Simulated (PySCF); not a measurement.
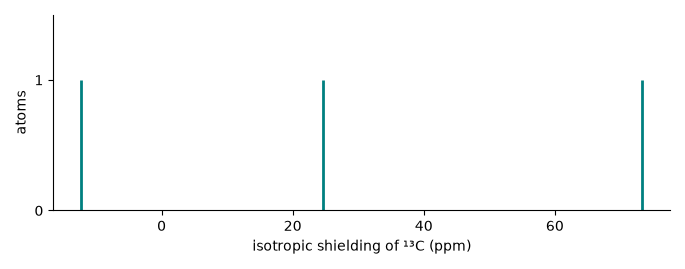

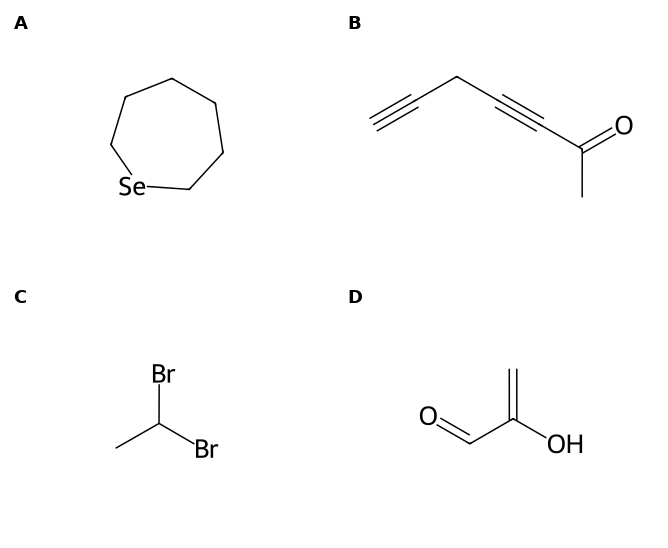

The sticks are computed shieldings of one of the molecules, for one fixed geometry (PBE0-D3(BJ)/def2-SVP) without averaging over rotations. Low shielding means a high chemical shift. Method: GIAO PBE0/pcSseg-1 NMR shielding, non-relativistic, IEF-PCM tetrahydrofuran (PySCF 2.14.0).

**Match the spectrum to a structure.**

D, `C=C(O)C=O`. Its 3 C atoms give lines at −12.3, 24.6, 73.3 ppm.

Cost: 4 timed runs behind this (PBE0/pcSseg-1 NMR shielding; inputs of 8 to 19 atoms) took 4.9 to 32 s of wall time each, on one thread of Arm Neoverse V1. The hosts were shared with other jobs, which can slow a run.
